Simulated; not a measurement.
GeH4BrCl: several calculations on one system

## 1. Relaxation

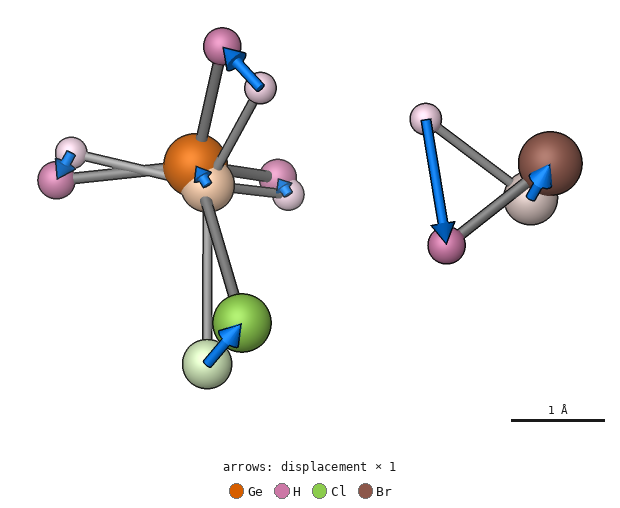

This is a relaxation of GeH₄BrCl. The starting structure is drawn faded, the final one solid; blue arrows show the displacements, at their true length. The two geometries are superimposed by the best rigid fit.

The picture is a ball-and-stick view, seen at a tilt.

The run was meant to prepare an end point of a later path (reaction) calculation, from a guessed geometry; whether the relaxed structure still is that end point isn't judged here.

All numbers below come from an electronic-structure code, RKS BLYP-D4/def2-SVP.

Input
```yaml
crystal:
  periodic: [false, false, false]
  atoms:
    - { symbol: Ge, position_ang: [-0.096594, -0.188304, -0.078436] }
    - { symbol: H, position_ang: [0.024424, -0.173355, 1.46946] }
    - { symbol: Cl, position_ang: [1.926469, -0.394582, -0.896954] }
    - { symbol: H, position_ang: [-0.718886, 1.126083, -0.597191] }
    - { symbol: H, position_ang: [-0.904354, -1.435314, -0.526511] }
    - { symbol: Br, position_ang: [1.413969, 2.664382, 1.534573] }
    - { symbol: H, position_ang: [0.935372, 1.33709, 2.066959] }
basis:
  gaussian: { orbitals: def2-SVP }
hamiltonian:
  xc: blyp
  dispersion: d4
relax:
  f_tol: 0.03
  max_steps: 50
```

Launched with:
```bash
dft run input.yaml --threads 2 --pin off --max-ram 3072MiB --backend cpu --events-out ev --progress --plain --runs-dir out
```

Atoms of which element are displaced furthest, and by how much?

Hydrogen: up to 1.38 Å, against 0.63 Å for chlorine.

What did the optimiser do to the structure, and how much energy did it gain?

The atom that moves furthest after the best rigid fit is H7 (1.38 Å). By element the largest moves are H 1.38 Å, Cl 0.63 Å, Br 0.49 Å, Ge 0.26 Å. Some distances before and after: Br6–H7 1.508 → 1.454 Å, Ge1–Cl3 2.192 → 2.223 Å, Ge1–H2 1.553 → 1.546 Å. Among the angles between lasting bonds that change: H2–Ge1–H5 109.6° → 112.2°, Cl3–Ge1–H4 109.1° → 106.8°. Over 16 accepted moves (18 points after the start) the energy falls by 6.35 kcal/mol. Largest force component: 1.2 eV/Å at the start, 0.011 eV/Å at the end. The line search rejected the trial steps at points 3, 17 of the run, counted from 0. The forces were under the threshold at step 4 (counted from 0), but the run went on from there. The run took 32 s on 2 threads of Arm Neoverse V1 (shared host), peak memory 0.14 GiB.

## 2. Relaxation

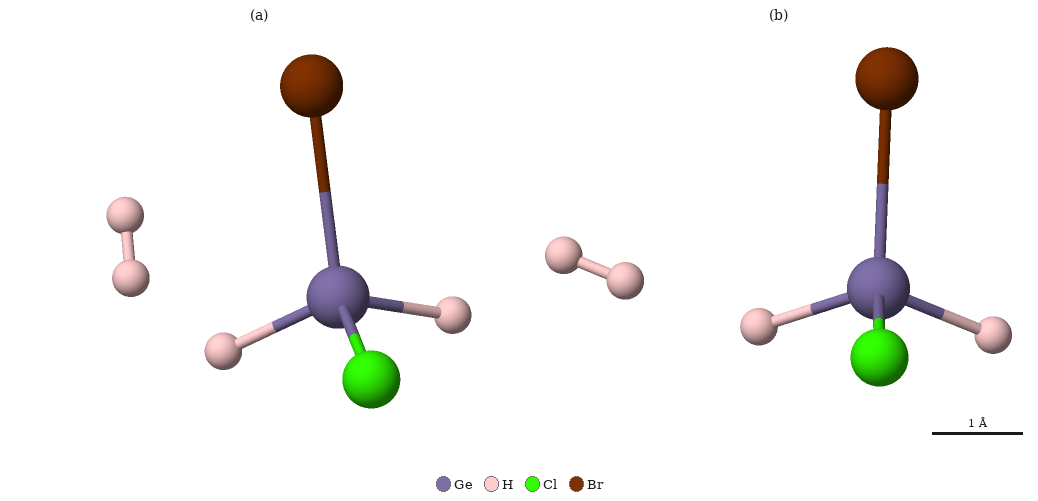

The structure of GeH₄BrCl before (left) and after (right) a relaxation, at one scale.

A ball-and-stick model, seen from a free direction.

The run was meant to prepare an end point of a later path (reaction) calculation, from a guessed geometry; whether the relaxed structure still is that end point isn't judged here.

Level of theory: RKS BLYP-D4/def2-SVP. (no spin polarisation; force threshold 0.03 eV/Å; at most 50 steps)

> Summarise the run.

After 21 accepted moves (25 points after the start) the energy has fallen by 4.28 kcal/mol. Largest force component: 1.7 eV/Å at the start, 0.025 eV/Å at the end. The line search rejected the trial steps at points 13, 15, 21, 24 of the run, counted from 0. The forces were under the threshold at step 5 (counted from 0), but the run went on from there. The atom that moves furthest after the best rigid fit is an H atom (1.11 Å). By element the largest moves are H 1.11 Å, Br 0.74 Å, Ge 0.33 Å, Cl 0.29 Å. Some distances before and after: H–H 0.719 → 0.768 Å, Br–Ge 2.385 → 2.340 Å, Cl–Ge 2.185 → 2.193 Å.

Limits of the set-up: the start holds two separate molecules, 2.5 Å apart at their closest, whose relative position is a soft coordinate.

## 3. Path

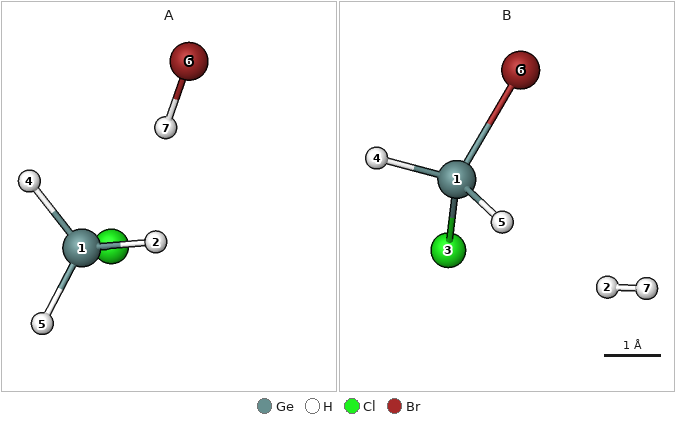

The two relaxed end points of a path for GeH$_{4}$BrCl, made up at the start of GeH$_{3}$Cl and HBr. Style: ball-and-stick. Shown from a free direction.

Method: RKS BLYP-D4/def2-SVP.

Settings: 5 movable images; climbing image; force threshold 0.05 eV/Å; iteration limit 60.

Start:
```xyz
7

Ge   -0.3001   -0.2901   -0.0530
H    -0.6872   -0.4290    1.4370
Cl    1.9209   -0.2662   -0.1313
H    -0.7848    1.0377   -0.6787
H    -0.7308   -1.5226   -0.8868
Br    1.2960    2.7427    2.0379
H     1.8663    1.6635    1.2470
```

End:
```xyz
7

Ge   -0.2033    0.7870   -0.5099
H     1.5610   -0.7138    2.2320
Cl    1.8103   -0.0696   -0.6511
H    -0.7116    1.0192   -1.9537
H    -1.0688   -0.1670    0.3472
Br   -0.0804    2.8605    0.5668
H     1.2731   -0.7804    2.9407
```

> What barrier does the band find between them, and by what path?

The energy climbs by 39.4 kcal/mol to image 3 and then falls by 49.4 kcal/mol, so the end point sits at −10.0 kcal/mol. Breaking: Br6–H7 (1.45 → 1.79 at the top → 4.55 Å), Ge1–H2 (1.55 → 1.85 at the top → 3.59 Å). Forming: Ge1–Br6 (4.01 → 2.89 at the top → 2.34 Å), H2–H7 (3.31 → 0.96 at the top → 0.77 Å). The band is converged.

Energies of the converged images:

```tsv
image	path (Å)	E (kcal/mol)
0	0.00	0.0
1	1.10	2.9
2	2.20	7.5
3	3.29	39.4
4	5.61	-9.6
5	7.92	-9.7
6	10.23	-10.0
```

The geometry at the top of the path:

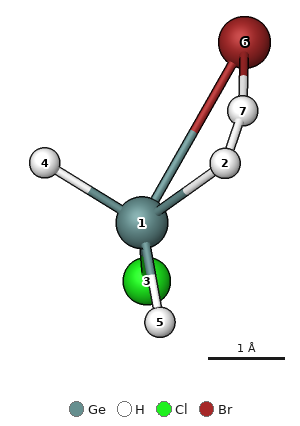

Limits of the set-up: the start holds two separate molecules, 2.4 Å apart at their closest, whose relative position is a soft coordinate.

The run took 2.7 min on 2 threads of Arm Neoverse V1 (shared host), peak memory 0.13 GiB.
